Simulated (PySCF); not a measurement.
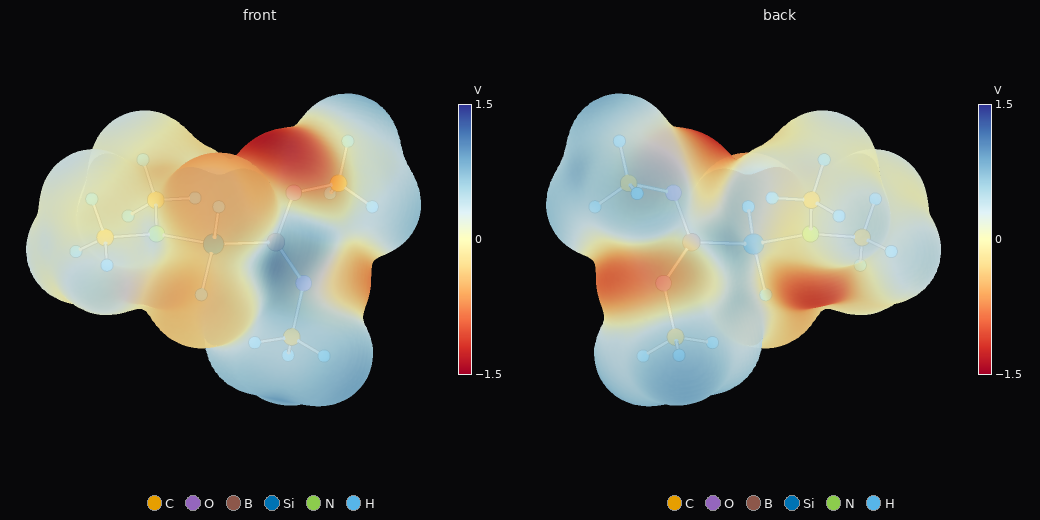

The picture shows: C4H14BNO2Si (SMILES COB(OC)[SiH2]N(C)C). The molecular electrostatic potential painted on the density surface at 0.002 e/bohr³, seen from the front and from behind; red is negative and blue positive.

Geometry: GFN2-xTB.

Computed with PBE0/pcSseg-1, SCF density, gas phase, non-relativistic in PySCF 2.14.0.

```xyz
23

C     2.5870    2.0362   -0.5237
O     1.4298    1.5267    0.1047
B     1.1999    0.2008    0.2750
O     2.1585   -0.6425   -0.1896
C     2.1129   -2.0413   -0.1242
Si   -0.4731   -0.2304    1.2257
N    -1.7997   -0.1885    0.1162
C    -3.1240   -0.5693    0.5376
C    -1.8355    0.7244   -1.0002
H     3.4875    1.5937   -0.0937
H     2.5942    3.1160   -0.3725
H     2.5685    1.8154   -1.5939
H     2.9310   -2.3938    0.5099
H     2.2491   -2.4413   -1.1321
H     1.1630   -2.3974    0.2816
H    -0.6838    0.6370    2.4135
H    -0.6097   -1.5886    1.8056
H    -3.0500   -1.3042    1.3330
H    -3.6952    0.2896    0.9101
H    -3.6735   -1.0056   -0.3019
H    -2.3336    0.2501   -1.8526
H    -0.8238    0.9969   -1.2889
H    -2.3843    1.6429   -0.7565
```

Which sites attract a positive test charge, and which a negative one?

Answer. A positive charge is drawn to the negative regions and a negative charge to the positive ones. The most negative region (about −1.3 V) lies over O2, the most positive (about +0.9 V) over Si6. O2 is a likely acceptor of a hydrogen bond.

How polar is the molecule by this calculation?

Answer. Its dipole moment is 1.88 D.

Cost: the PBE0/pcSseg-1 NMR shielding run behind this (23 atoms in its input) took 79 s of wall time on one thread of Arm Neoverse V1, with a peak memory of 1.1 GiB. The host was shared with other jobs.
